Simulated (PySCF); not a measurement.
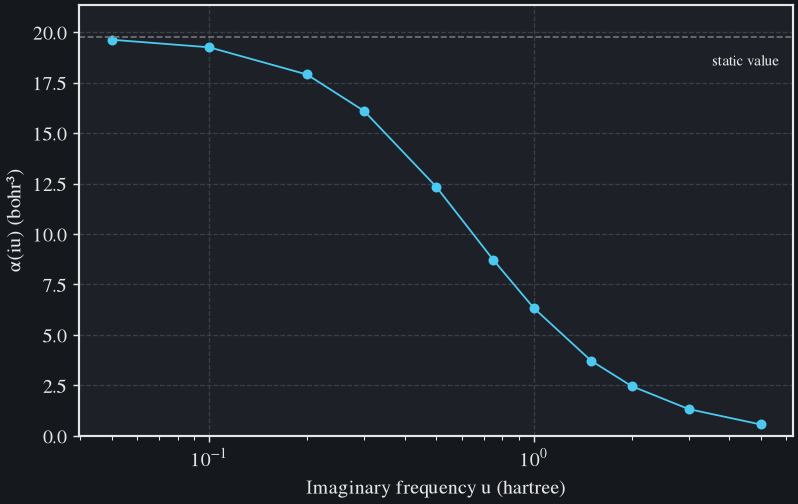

Dipole polarisability at imaginary frequency of Fr⁺ ([Rn]). Coupled response at the PBE0 level; PySCF, aug-cc-pVTZ-X2C, spin-free X2C-1e, unrestricted single determinants, no spin-orbit coupling.

What follows from the curve?

Answer. The static dipole polarisability is 19.8 bohr³; α(iu) falls to half of it near u = 0.66 hartree. The Casimir–Polder integral gives C₆ = 197 hartree bohr⁶ for two such species.
